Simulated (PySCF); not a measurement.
# C₅H₁₁FSi₂: what the fields show

```yaml
atoms:
  - { symbol: F, position_ang: [-2.1560, -1.6012, -0.6368] }
  - { symbol: C, position_ang: [-1.5974, -0.5817, 0.1244] }
  - { symbol: Si, position_ang: [-2.6111, 1.0672, 0.3156] }
  - { symbol: C, position_ang: [-1.0012, 1.4758, -0.5699] }
  - { symbol: C, position_ang: [-0.5486, 0.2128, -0.6210] }
  - { symbol: C, position_ang: [0.6713, -0.3604, -1.2431] }
  - { symbol: C, position_ang: [1.5572, -1.0825, -0.2209] }
  - { symbol: Si, position_ang: [2.1369, 0.0477, 1.1943] }
  - { symbol: H, position_ang: [-1.2184, -1.0690, 1.0278] }
  - { symbol: H, position_ang: [-3.8412, 1.0949, -0.4668] }
  - { symbol: H, position_ang: [-2.8048, 1.5204, 1.6917] }
  - { symbol: H, position_ang: [-0.4997, 2.3478, -0.9583] }
  - { symbol: H, position_ang: [0.3585, -1.0737, -2.0145] }
  - { symbol: H, position_ang: [1.2377, 0.4379, -1.7300] }
  - { symbol: H, position_ang: [2.4212, -1.4937, -0.7469] }
  - { symbol: H, position_ang: [1.0095, -1.9362, 0.1822] }
  - { symbol: H, position_ang: [3.0783, -0.6972, 2.0332] }
  - { symbol: H, position_ang: [2.8043, 1.2224, 0.6283] }
  - { symbol: H, position_ang: [0.9934, 0.4780, 2.0035] }
```

Geometry: GFN2-xTB.

The calculation used PBE0/pcSseg-1, SCF density, gas phase, non-relativistic (PySCF 2.14.0).

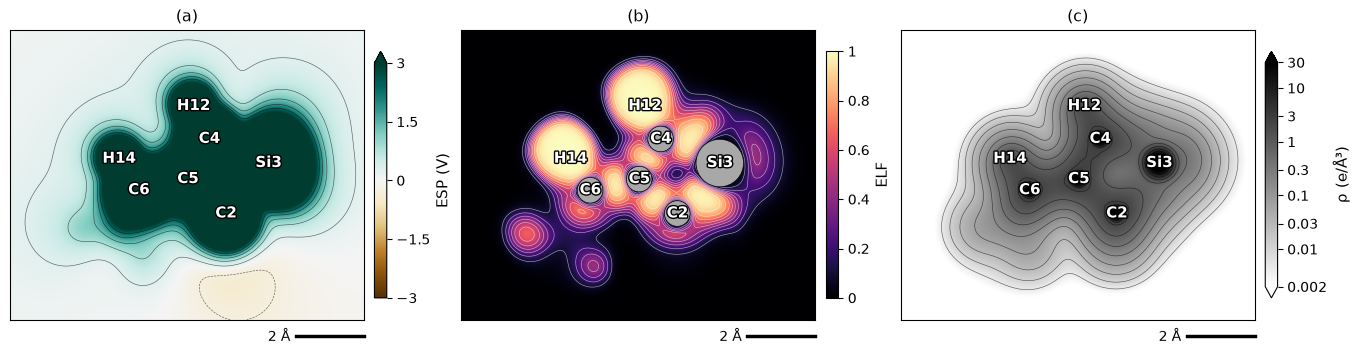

Figure 1. (a) molecular electrostatic potential; (b) electron localisation function; (c) electron density on the plane of atoms Si3, C2 and C5. Grey discs cover the atomic cores in the ELF map.

**Interpret the plot.**

The section cuts through C, Si and H sites.
C–C (1.34 Å): ρ is about 2.3 e/Å³ halfway; the ELF peaks at about 0.90 between the atoms; a short, multiple covalent bond.
C–Si (1.88 Å): ρ at the midpoint is about 0.89 e/Å³; the ELF peaks at about 0.95 between the atoms: a covalent bond.
C–H (1.08 Å): ρ at the midpoint is about 2 e/Å³; the ELF climbs to about 1 towards the hydrogen, as it does in any bond to H; a covalent bond by its length.
C–C (1.48 Å): the density is about 1.8 e/Å³ at the midpoint; the ELF peaks at about 0.95 between the atoms; a covalent bond.
C–C (1.51 Å): ρ at the midpoint is about 1.7 e/Å³; the ELF peaks at about 0.95 between the atoms (a covalent bond).
In this plane, outside the dense part of the molecule, the potential is most negative (−0.4 V) near F1, which lies off the plane.

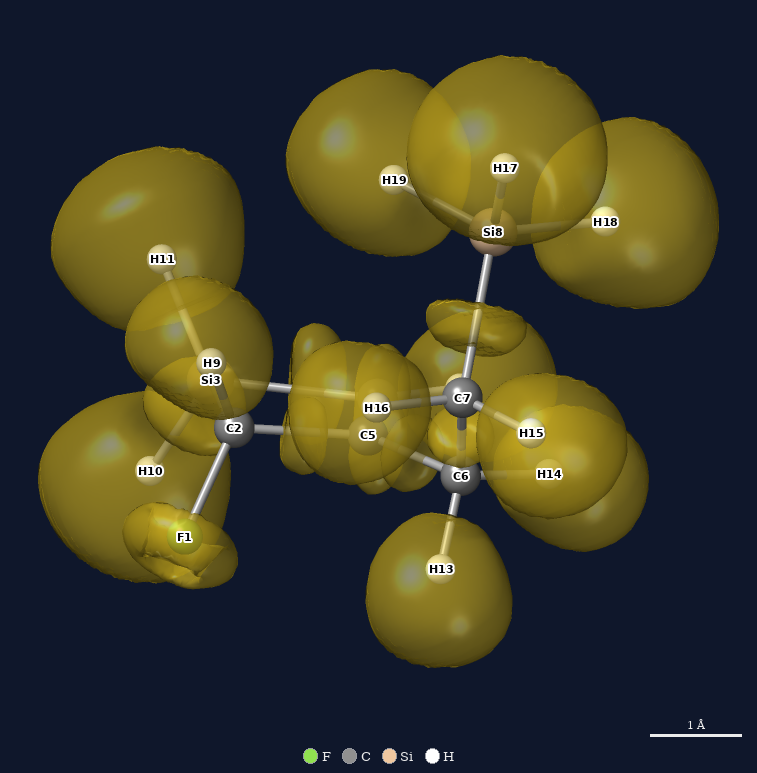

Figure 2. Isosurface of the electron localisation function at 0.85 (yellow), seen at an oblique angle. Only the valence region is drawn (cores and ρ < 0.01 e/Å³ removed).

**What do the ELF domains correspond to?**

The ELF exceeds this value in four regions between bonded C–C atoms (shared pairs), three regions between bonded C–Si atoms (shared pairs), eleven regions around hydrogen nuclei and one region wrapped around F (its lone pairs, merged into a ring or cap). Profiles from the grid: C–F (1.39 Å): the ELF peaks at about 0.85 between the atoms, as expected for a polar covalent bond.

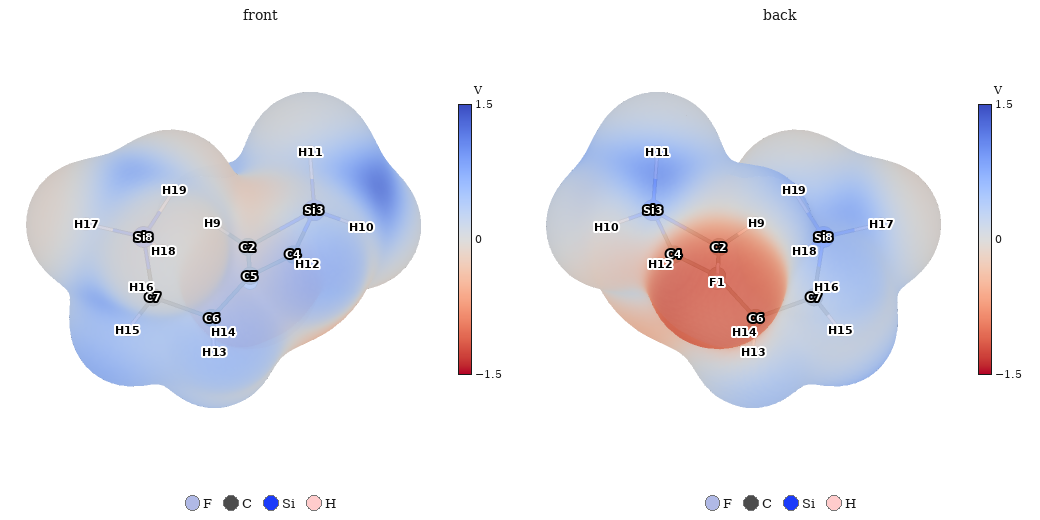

Figure 3. The molecular electrostatic potential painted on the density surface at 0.001 e/bohr³, seen from the front and from behind; red is negative and blue positive.

**Where is the surface potential most negative and most positive?**

The most negative region (about −1.1 V) lies over F1, the most positive (about +1.0 V) over Si3.

The PBE0/pcSseg-1 NMR shielding run behind this (19 atoms in its input) took 81 s on one thread of Arm Neoverse N1, with a peak memory of 0.93 GiB. The host was shared with other jobs, which can slow a run.
